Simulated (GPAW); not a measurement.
## Does CoPd3 (fcc Pd12Co4) carry moments in GPAW?

Aim: find out whether CoPd3 (fcc Pd12Co4) carries moments when they start parallel, and what they gain.

Main program and level: GPAW 26.7.0; PBE; plane waves with GPAW's PAW setups, scalar-relativistic.

## Step 1: Set-up

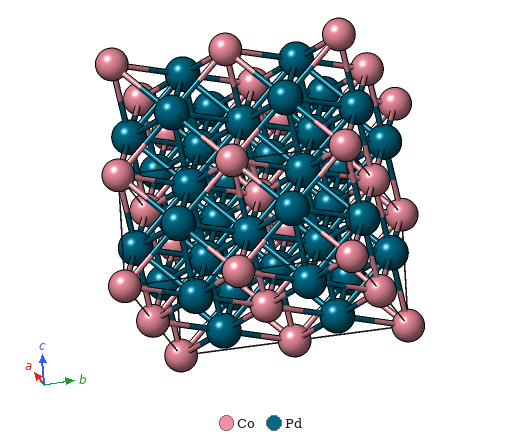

The starting structure, seen from a free direction (cobalt pink, palladium blue). 1×1×2 cells are drawn. Some periodic images of atoms are drawn too.

Structure file:

```cif
data_structure
_symmetry_space_group_name_H-M 'P 1'
_symmetry_Int_Tables_number 1
_cell_length_a 7.6070
_cell_length_b 7.6070
_cell_length_c 3.8035
_cell_angle_alpha 90.000
_cell_angle_beta 90.000
_cell_angle_gamma 90.000
_cell_volume 220.10
loop_
_atom_site_label
_atom_site_type_symbol
_atom_site_fract_x
_atom_site_fract_y
_atom_site_fract_z
_atom_site_occupancy
Co1 Co 0.00000 0.00000 0.00000 1
Pd2 Pd 0.00000 0.25000 0.50000 1
Pd3 Pd 0.25000 0.00000 0.50000 1
Pd4 Pd 0.25000 0.25000 0.00000 1
Co5 Co 0.00000 0.50000 0.00000 1
Pd6 Pd 0.00000 0.75000 0.50000 1
Pd7 Pd 0.25000 0.50000 0.50000 1
Pd8 Pd 0.25000 0.75000 0.00000 1
Co9 Co 0.50000 0.00000 0.00000 1
Pd10 Pd 0.50000 0.25000 0.50000 1
Pd11 Pd 0.75000 0.00000 0.50000 1
Pd12 Pd 0.75000 0.25000 0.00000 1
Co13 Co 0.50000 0.50000 0.00000 1
Pd14 Pd 0.50000 0.75000 0.50000 1
Pd15 Pd 0.75000 0.50000 0.50000 1
Pd16 Pd 0.75000 0.75000 0.00000 1
```

The cell is a made-up one and need not be a known phase.

## Step 2: Start 1: ferro ++++++++++++++++

Parallel moments need no larger cell; this start tests for a ferromagnetic state only.

Contents of order1.py:

```python
import json
import numpy as np
from ase import Atoms
from ase.parallel import paropen, parprint
from gpaw import GPAW

atoms = Atoms(['Co', 'Pd', 'Pd', 'Pd', 'Co', 'Pd', 'Pd', 'Pd', 'Co', 'Pd', 'Pd', 'Pd', 'Co', 'Pd', 'Pd', 'Pd'],
    cell=[[7.607, 0.0, 0.0],
         [0.0, 7.607, 0.0],
         [0.0, 0.0, 3.8035]],
    scaled_positions=[[0.0, 0.0, 0.0],
         [0.0, 0.25, 0.5],
         [0.25, 0.0, 0.5],
         [0.25, 0.25, 0.0],
         [0.0, 0.5, 0.0],
         [0.0, 0.75, 0.5],
         [0.25, 0.5, 0.5],
         [0.25, 0.75, 0.0],
         [0.5, 0.0, 0.0],
         [0.5, 0.25, 0.5],
         [0.75, 0.0, 0.5],
         [0.75, 0.25, 0.0],
         [0.5, 0.5, 0.0],
         [0.5, 0.75, 0.5],
         [0.75, 0.5, 0.5],
         [0.75, 0.75, 0.0]],
    pbc=True,
    magmoms=[1.8, 0.3, 0.3, 0.3, 1.8, 0.3, 0.3, 0.3, 1.8, 0.3, 0.3, 0.3, 1.8, 0.3, 0.3, 0.3])
atoms.calc = GPAW(mode={'name': 'pw', 'ecut': 450},
    xc='PBE',
    kpts={'size': (5, 5, 10), 'gamma': True},
    occupations={'name': 'fermi-dirac', 'width': 0.05},
    convergence={'density': 1e-05, 'energy': 1e-05},
    maxiter=200,
    mixer={'name': 'pulay', 'beta': 0.04, 'nmaxold': 8, 'weight': 100},
    symmetry={'tolerance': 1e-4},
    txt='order1.txt')
e = atoms.get_potential_energy(force_consistent=True)
res = {'free_energy': e, 'energy_sigma0': atoms.get_potential_energy(), 'fermi_energy': atoms.calc.get_fermi_level()}
res['moments'] = atoms.get_magnetic_moments().tolist()
res['total'] = atoms.get_magnetic_moment()
parprint('site moments (muB):', np.round(res['moments'], 3))
parprint(f"total moment: {res['total']:.3f} muB")
parprint(f'free energy: {e:.6f} eV')
atoms.calc.write('order1.gpw')
with paropen('results.json', 'w') as f:
    json.dump(res, f)
```

Command:

```console
> OMP_NUM_THREADS=1 mpirun -n 4 gpaw python order1.py > order1.log
```

Numbers of over 12 decimals in the logs are rounded to 6 here.

What it wrote:

```text
site moments (muB): [2.004 0.366 0.366 0.366 2.004 0.366 0.366 0.366 2.004 0.366 0.366 0.366
 2.004 0.366 0.366 0.366]
total moment: 12.221 muB
free energy: -77.825309 eV

--- order1.txt ---
Input parameters:
  mode=PW(ecut=450),
  convergence={'density': 1e-05, 'energy': 1e-05},
  kpts=MonkhorstPack(size=(5, 5, 10), gamma=True),
  maxiter=200,
  mixer=Pulay(name='pulay', nmaxold=8, beta=0.04, weight=100, sigma=0.015, g_ss=None),
  occupations=Occupations(name='fermi-dirac', width=0.05),
  symmetry=Symmetry(tolerance=0.0001),
  xc=XC(name='PBE')

Diagonalizing LCAO Hamiltonian
Converting LCAO to pw mode
      .------------------.
     /|                  |
    / |                  |
   /  |                  |
  /  Pd       Pd         |
 *    .-Pd--------Pd-----.
 |Pd /   Pd Pd     Pd   /
 |  /                  /
 | /o Pd     CoPd     /
 |/    Pd        Pd  /
 Co--------Co-------*

Atoms  # Å, Bohr magnetons
|    | symbol |        x |        y |        z |    initial magnetic moments |
|----|--------|----------|----------|----------|-----------------------------|
|  0 |     Co | 0.000000 | 0.000000 | 0.000000 | ( 0.0000,  0.0000,  1.8000) |
|  1 |     Pd | 0.000000 | 1.901750 | 1.901750 | ( 0.0000,  0.0000,  0.3000) |
|  2 |     Pd | 1.901750 | 0.000000 | 1.901750 | ( 0.0000,  0.0000,  0.3000) |
|  3 |     Pd | 1.901750 | 1.901750 | 0.000000 | ( 0.0000,  0.0000,  0.3000) |
|  4 |     Co | 0.000000 | 3.803500 | 0.000000 | ( 0.0000,  0.0000,  1.8000) |
|  5 |     Pd | 0.000000 | 5.705250 | 1.901750 | ( 0.0000,  0.0000,  0.3000) |
|  6 |     Pd | 1.901750 | 3.803500 | 1.901750 | ( 0.0000,  0.0000,  0.3000) |
|  7 |     Pd | 1.901750 | 5.705250 | 0.000000 | ( 0.0000,  0.0000,  0.3000) |
|  8 |     Co | 3.803500 | 0.000000 | 0.000000 | ( 0.0000,  0.0000,  1.8000) |
|  9 |     Pd | 3.803500 | 1.901750 | 1.901750 | ( 0.0000,  0.0000,  0.3000) |
| 10 |     Pd | 5.705250 | 0.000000 | 1.901750 | ( 0.0000,  0.0000,  0.3000) |
| 11 |     Pd | 5.705250 | 1.901750 | 0.000000 | ( 0.0000,  0.0000,  0.3000) |
| 12 |     Co | 3.803500 | 3.803500 | 0.000000 | ( 0.0000,  0.0000,  1.8000) |
| 13 |     Pd | 3.803500 | 5.705250 | 1.901750 | ( 0.0000,  0.0000,  0.3000) |
| 14 |     Pd | 5.705250 | 3.803500 | 1.901750 | ( 0.0000,  0.0000,  0.3000) |
| 15 |     Pd | 5.705250 | 5.705250 | 0.000000 | ( 0.0000,  0.0000,  0.3000) |

Unit cell  # Å
| periodic |        x |        y |        z |  lengths |    angles |
|----------|----------|----------|----------|----------|-----------|
|      yes | 7.607000 | 0.000000 | 0.000000 | 7.607000 | 90.000000 |
|      yes | 0.000000 | 7.607000 | 0.000000 | 7.607000 | 90.000000 |
|      yes | 0.000000 | 0.000000 | 3.803500 | 3.803500 | 90.000000 |

Number of symmetries: 16

BZ-sampling:
  Number of BZ points: 250
  Number of IBZ points: 36

  Monkhorst-Pack size: [5, 5, 10]
  Monkhorst-Pack shift: [0.0, 0.0, 0.05]

K-points  # in reciprocal-cell coordinates
|     |                                coordinates |     weight |
|-----|--------------------------------------------|------------|
|   0 | (  0.00000000,   0.00000000,   0.00000000) | 0.00400000 |
|   1 | (  0.00000000,   0.00000000,   0.10000000) | 0.00800000 |
|   2 | (  0.00000000,   0.00000000,   0.20000000) | 0.00800000 |
|   3 | (  0.00000000,   0.00000000,   0.30000000) | 0.00800000 |
|   4 | (  0.00000000,   0.00000000,   0.40000000) | 0.00800000 |
|   5 | (  0.00000000,   0.00000000,   0.50000000) | 0.00400000 |
|   6 | (  0.20000000,   0.00000000,   0.00000000) | 0.01600000 |
|   7 | (  0.20000000,   0.00000000,   0.10000000) | 0.03200000 |
|   8 | (  0.20000000,   0.00000000,   0.20000000) | 0.03200000 |
|   9 | (  0.20000000,   0.00000000,   0.30000000) | 0.03200000 |
| ... |                                            |            |
|  35 | (  0.40000000,   0.40000000,   0.50000000) | 0.01600000 |

Plane wave coefficients: 4837
Cutoff: 450.000000 eV

Spin-components: 2 (collinear spins)
Bands:           148
Projectors:      96
Spin-degeneracy: 1
Datatype:        complex128

Parallelization:
  kpt:    4
  domain: 1
  band:   1

Density:
  Valence electrons: 228.0
  Components: 2
  Grid points: [40 40 20]
  Charge: 0.0  # |e|

Potential:
  Grid points: [40 40 20]

species:
  Co:
    name:    Cobalt
    Z:       27.0
    valence: 9
    core:    18
    charge:  0.0  # [|e|]
    compensation charges:
      type: gauss
      rc: 0.32  # [Å]
      lmax: 2
    cutoffs:
      filter: 1.87  # [Å]
      core: 2.55  # [Å]
    projectors
    | kind |    occ | energy [eV] | rcut [Å] |
    |------|--------|-------------|----------|
    |   4s |  2.000 |      -5.469 |    1.005 |
    |   4p |  0.000 |      -1.277 |    1.058 |
    |   3d |  7.000 |      -8.205 |    1.005 |
    |    s |        |      21.742 |    1.005 |
    |    p |        |      25.934 |    1.058 |
    |    d |        |      19.007 |    1.005 |

    Using partial waves for Co as LCAO basis

  Pd:
    name:    Palladium
    Z:       46.0
    valence: 16
    core:    30
    charge:  0.0  # [|e|]
    compensation charges:
      type: gauss
      rc: 0.38  # [Å]
      lmax: 2
    cutoffs:
      filter: 2.38  # [Å]
      core: 2.28  # [Å]
    projectors
    | kind |    occ | energy [eV] | rcut [Å] |
    |------|--------|-------------|----------|
    |   5s |  0.000 |      -3.315 |    1.228 |
    |   4p |  6.000 |     -51.209 |    1.360 |
    |   5p |  0.000 |      -0.314 |    1.360 |
    |   4d | 10.000 |      -4.047 |    1.228 |
    |    s |        |      23.896 |    1.228 |
    |    d |        |      23.165 |    1.228 |

    Using partial waves for Pd as LCAO basis

Reference energy: -1798340.728240  # eV

eigensolver:
  PPCG
  Converge bands: occupied
  niter=2

density mixing:
  Pulay-Mixer
  Linear mixing parameters: 0.04
  Old densities: 8
  Fourier metric: weight=100, sigma=0.015

occupation numbers:
  Fermi-Dirac:
    width: 0.0500  # eV

poisson solver:
  ecut: 3600.000000  # eV

xc functional:
  name: PBE with 2 nearest neighbor stencil

convergence criteria:
- Maximum integral of absolute [dens]ity change: 1e-05 electrons / valence electron
- Maximum [total energy] change in last 3 cyles: 1e-05 eV / valence electron
- Maximum integral of absolute [eigenst]ate change: 4e-08 eV^2 / valence electron
maximum number of iterations: 200

SCF iterations
|iter     |      energy | eigst |  dens |  magmom |
|---------|-------------|-------|-------|---------|
|iter:   1|       0s | -114.333369 | +0.33 |       | +10.7567|
|iter:   2|      31s |  -91.663998 | -0.79 | -0.73 | +10.4081|
|iter:   3|      63s |  -93.586417 | -0.45 | -0.83 |  +9.6629|
|iter:   4|      95s | -135.016746 | +0.21 | -0.93 | +10.9986|
|iter:   5|     127s | -112.200113 | -0.09 | -0.71 | +10.5056|
|iter:   6|     158s |  -80.174953 | -0.42 | -0.86 |  +9.8358|
|iter:   7|     190s |  -79.598884 | -2.04 | -1.17 |  +9.8657|
|iter:   8|     222s |  -78.323046 | -2.72 | -1.21 |  +9.8933|
|iter:   9|     253s |  -77.991018 | -3.28 | -1.32 |  +9.8910|
|iter:  10|     285s |  -85.217009 | -1.11 | -1.39 | +10.4889|
[... 30 iterations left out ...]
|iter:  41|    1268s |  -77.721483c| -7.75c| -4.01 | +12.2440|
|iter:  42|    1299s |  -77.721499c| -7.52c| -4.05 | +12.2403|
|iter:  43|    1315s |  -77.721501c| -7.60c| -4.11 | +12.2373|
|iter:  44|    1347s |  -77.721473c| -7.41c| -4.16 | +12.2254|
|iter:  45|    1364s |  -77.721475c| -8.10c| -4.49 | +12.2247|
|iter:  46|    1379s |  -77.721476c| -8.31c| -4.50 | +12.2244|
|iter:  47|    1411s |  -77.721455c| -7.71c| -4.53 | +12.2215|
|iter:  48|    1426s |  -77.721458c| -8.49c| -4.89 | +12.2217|
|iter:  49|    1441s |  -77.721449c| -8.01c| -4.89 | +12.2209|
|iter:  50|    1456s |  -77.721445c| -8.49c| -5.05c| +12.2206|

Converged in 50 steps
Energy contributions relative to reference atoms: (reference = -1798340.728240)

Energy contributions:
  Kinetic:          39.944704
  Coulomb:         -83.648233
  Zero:             -0.590008
  External:          0.000000
  Xc:              -33.324044
  Entropy:          -0.207728
  Spinorbit:         0.000000
  ----------------------------
  Free energy:     -77.825309
  Extrapolated:    -77.721445

dipole moment: (-86.183729, -86.183729, -86.183706)  # |e|*Ang

Total magnetic moment: (0.000000, 0.000000, 12.220597)

Local magnetic moments
|        x |        y |        z |
|----------|----------|----------|
| 0.000000 | 0.000000 | 2.004396 |  # Co   0
| 0.000000 | 0.000000 | 0.366056 |  # Pd   1
| 0.000000 | 0.000000 | 0.366056 |  # Pd   2
| 0.000000 | 0.000000 | 0.366055 |  # Pd   3
| 0.000000 | 0.000000 | 2.004396 |  # Co   4
| 0.000000 | 0.000000 | 0.366056 |  # Pd   5
| 0.000000 | 0.000000 | 0.366056 |  # Pd   6
| 0.000000 | 0.000000 | 0.366055 |  # Pd   7
| 0.000000 | 0.000000 | 2.004396 |  # Co   8
| 0.000000 | 0.000000 | 0.366056 |  # Pd   9
| 0.000000 | 0.000000 | 0.366056 |  # Pd  10
| 0.000000 | 0.000000 | 0.366055 |  # Pd  11
| 0.000000 | 0.000000 | 2.004396 |  # Co  12
| 0.000000 | 0.000000 | 0.366056 |  # Pd  13
| 0.000000 | 0.000000 | 0.366056 |  # Pd  14
| 0.000000 | 0.000000 | 0.366055 |  # Pd  15

Fermi level: 10.095
Eigenvalues  # (at kpt = [0.000, 0.000, 0.000])
| band index |      eig [eV] | occ [0-1] |      eig [eV] | occ [0-1] |
|------------|---------------|-----------|---------------|-----------|
|          0 |       -40.460 |     1.000 |       -40.134 |     1.000 |
|        ... |               |           |               |           |
|        104 |         8.688 |     1.000 |         9.889 |     0.984 |
|        105 |         8.688 |     1.000 |         9.889 |     0.984 |
|        106 |         9.112 |     1.000 |        10.052 |     0.705 |
|        107 |         9.112 |     1.000 |        10.125 |     0.354 |
|        108 |         9.300 |     1.000 |        10.125 |     0.354 |
|        109 |         9.300 |     1.000 |        10.496 |     0.000 |
|        110 |         9.321 |     1.000 |        10.496 |     0.000 |
|        111 |         9.321 |     1.000 |        10.496 |     0.000 |
|        112 |         9.321 |     1.000 |        10.498 |     0.000 |
|        113 |         9.360 |     1.000 |        10.498 |     0.000 |
|        114 |         9.360 |     1.000 |        10.508 |     0.000 |
|        115 |         9.781 |     0.998 |        10.508 |     0.000 |
|        116 |        10.147 |     0.263 |        10.947 |     0.000 |
|        117 |        10.147 |     0.263 |        10.947 |     0.000 |
|        118 |        10.147 |     0.263 |        10.949 |     0.000 |
|        ... |               |           |               |           |
|        147 |        22.678 |     0.000 |        22.821 |     0.000 |

No gap
No difference between direct/indirect transitions
```

Elapsed: 25 min, on 4 MPI ranks of Arm Neoverse V1, shared host; peak memory 2 GiB; 1.7 h of CPU time.

Spin moment in the augmentation sphere by atom:

| atom | spin moment in the augmentation sphere (μB) |
| --- | --- |
| Co1 | 2.00 |
| Pd2 | 0.37 |
| Pd3 | 0.37 |
| Pd4 | 0.37 |
| Co5 | 2.00 |
| Pd6 | 0.37 |
| Pd7 | 0.37 |
| Pd8 | 0.37 |
| Co9 | 2.00 |
| Pd10 | 0.37 |
| Pd11 | 0.37 |
| Pd12 | 0.37 |
| Co13 | 2.00 |
| Pd14 | 0.37 |
| Pd15 | 0.37 |
| Pd16 | 0.37 |

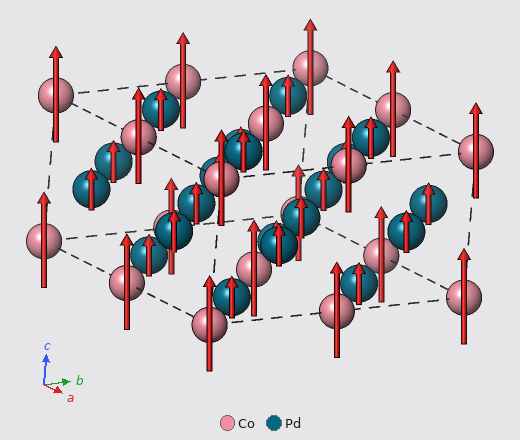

Spin moment in the augmentation sphere as arrows, the longest 2.00 μB. Up and down stand for the sign. Arrows give size and sign along the axis of quantisation, drawn up and down the page. Each arrow also spans its atom, so small moments look longer than they are. Some periodic images of atoms are drawn too.

Read from the output:

```yaml
net_moment: 12.22 μB
final_state: ferromagnetic
```

After 50 cycles the largest moment stands at 2.00 μB.

[end of part 1 of 2]

[Logs and program files are shortened in this print: banners, set-up blocks, solver, clock and traceback lines can be left out without a mark of their own.]

[Logs are printed without paths, hosts, clocks, repeated set-up lines and the standing remarks that a program may print on its own settings, such as how far it seeks lower states.]

[Hosts, paths, dates, database ids (printed as entryN), source tags and the programs' standing remarks are cut or masked in the printed files.]

[Where a cell is said to come from a database of computed structures, the database is the Materials Project.]
